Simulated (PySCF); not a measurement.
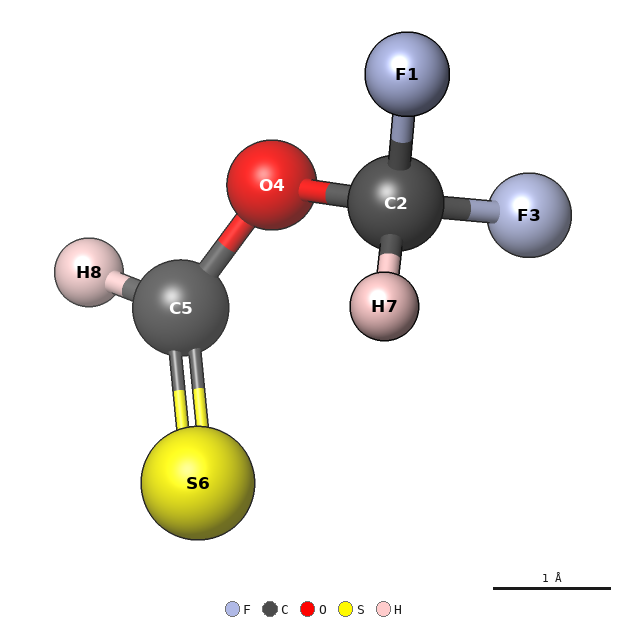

Orthographic view. Distant atoms are faded towards the background colour. The computed structure is the end point of a GFN2-xTB optimisation. No frequency run is at hand to confirm it as a minimum.

Write a MOL file (V2000) with the atoms in numerical order, bonds sorted by atom number with the orders drawn, and coordinates in the frame of the picture: x right, y up, z towards the viewer, origin at the mean position.

```
C2H2F2OS
                    3D

  8  7  0  0  0  0  0  0  0  0999 V2000
    0.8600    1.5600    1.2100 F   0  0  0  0  0  0  0  0  0  0  0  0
    0.7600    0.4500    0.4600 C   0  0  0  0  0  0  0  0  0  0  0  0
    1.9000    0.3500   -0.2400 F   0  0  0  0  0  0  0  0  0  0  0  0
   -0.3000    0.6100   -0.4000 O   0  0  0  0  0  0  0  0  0  0  0  0
   -1.0800   -0.4500   -0.6800 C   0  0  0  0  0  0  0  0  0  0  0  0
   -0.9300   -1.9500   -0.1200 S   0  0  0  0  0  0  0  0  0  0  0  0
    0.6600   -0.4300    1.1200 H   0  0  0  0  0  0  0  0  0  0  0  0
   -1.8700   -0.1400   -1.3600 H   0  0  0  0  0  0  0  0  0  0  0  0
  1  2  1  0
  2  3  1  0
  2  4  1  0
  2  7  1  0
  4  5  1  0
  5  6  2  0
  5  8  1  0
M  END
```

Run time: the PBE0/pcSseg-1 NMR shielding run behind this (8 atoms in its input) took 17 s of wall time on one thread of Arm Neoverse N1, with a peak memory of 0.52 GiB. The host was shared, so the time is rough.
